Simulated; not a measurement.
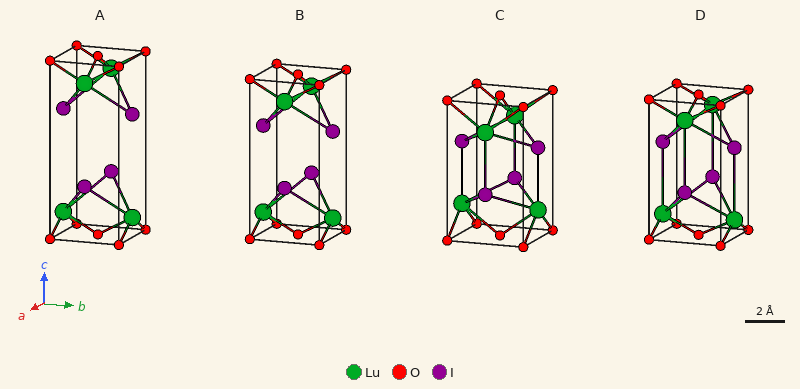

4 geometries from one relaxation of crystalline LuIO (a generated structure, set up in P4/nmm) (coarse preliminary run), in shuffled order. The picture is a ball-and-stick view of the cell of the calculation, seen slightly off an axis.

Level of theory: DFT PBE, scalar-relativistic, plane waves, PAW. Set-up: plane-wave cutoff 420 eV; k-point mesh 6 × 6 × 4; occupations gaussian; smearing width 0.1 eV; no spin polarisation; cell and atoms relaxed; force threshold 0.05 eV/Å; at most 80 steps.

### Order the frames from highest to lowest energy.

C, D, B, A. They are steps 0, 3, 6, 13, at +894 meV per atom, +143 meV per atom, +36.1 meV per atom relative to the last. The largest moves relative to the cell, 0.91 Å, are those of Lu atoms. By element the largest moves are Lu 0.91 Å, I 0.38 Å. O stays in place. The volume changes by +4.7 %, with a = b 4.279 → 3.881 Å (−9.3 %), c 7.545 → 9.601 Å (+27.3 %). Near-neighbour distances that change, for instance: I–Lu 3.349 → 5.555 Å, Lu–Lu 4.336 → 3.477 Å, Lu–O 2.644 → 2.215 Å, I–Lu 4.196 → 4.047 Å. Bonds break: I–Lu (3.35 → 5.55 Å). Bond angles that change, for instance: Lu–I–Lu 140.4° → 110.3°, Lu–O–Lu 108.1° → 122.4°, Lu–I–Lu 83.4° → 70.9°. The space group stays P4/nmm (No. 129). Over 10 accepted moves (13 points after the start) the energy falls by 894 meV per atom. The largest force component goes from 5.5 to 0.017 eV/Å. The pressure goes from −11.30 to 0.25 GPa. The line search rejected the trial step at point 11 of the run. The SCF was repeated twice at an unchanged geometry on a basis and grid sized afresh for the cell, which shifted the energy by 16.7 meV per atom at most.

The PBE cell relaxation behind this (6 atoms in its input) took 50 s of wall time on 8 threads of Arm Neoverse V1, with a peak memory of 0.8 GiB. The command was `dft run input.yaml --threads 8 --pin off --max-ram 14336MiB --backend cpu --events-out ev --progress --plain --runs-dir out`. The host was shared, and the program was a development build.
